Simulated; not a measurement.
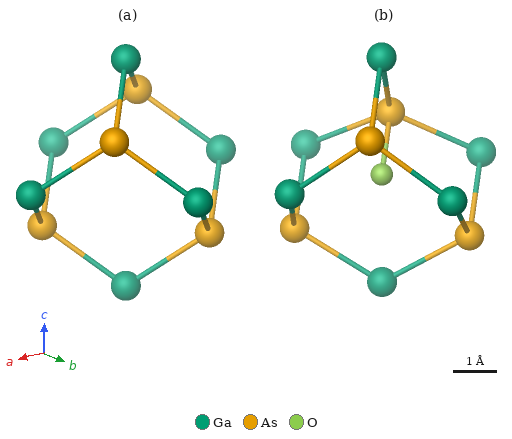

Left: perfect GaAs. Right: the same region with one point defect, after relaxing the atoms in a supercell of 64 sites. The picture is a ball-and-stick view of the atoms within 3.8 Å of one point, seen from a free direction.

Method: DFT, PBEsol, PAW, plane waves. Settings: plane-wave cutoff 420 eV; k-point mesh 1 × 1 × 1; mesh shifted by (0.25, 0.25, 0.25); no spin polarisation. Fermi-Dirac smearing of 0.01 eV. A uniform background neutralises the charged cell. The axes drawn are those of the host's conventional cell.

### What kind of defect was made?

An extra oxygen atom is put between the host's atoms (an interstitial).

The charge state of the cell is −2.

### How does the lattice respond?

The O atom starts with 4 As at 2.45 Å, 6 Ga at 2.83 Å around its place and ends with 1 As at 1.84 Å. Of the host's atoms, an arsenic atom moves furthest from its site, by 0.65 Å. The O atom itself moves 0.06 Å from where it was put.

Limits of the set-up: the cell is charged, on a uniform background, and energies carry no finite-size correction.

Time and hardware: the PBEsol relaxation behind this (65 atoms in its input) took 9.5 s (wall time) on one NVIDIA GB200 GPU, with 8 threads of Arm Neoverse V2. The machine was shared, so the time is rough. The program was a development build.
